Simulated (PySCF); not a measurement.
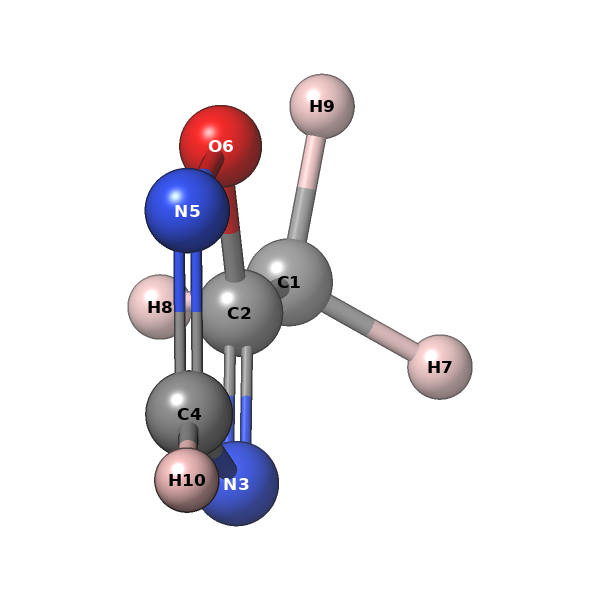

C1 lies behind C2. The molecule seen a little off the C2–C1 bond, C2 in front. Depth is shown by fading: the farther an atom, the more it takes the colour of the background. Geometry: a frame of a GFN2-xTB molecular-dynamics simulation, not a minimum.

What is the torsion angle O6–C2–C1–H7? The sign is positive where the front bond must turn clockwise to cover the back bond.

123°, anticlinal.

Run time: the PBE0/pcSseg-1 NMR shielding run behind this (10 atoms in its input) took 19 s of wall time on one thread (processor not recorded).
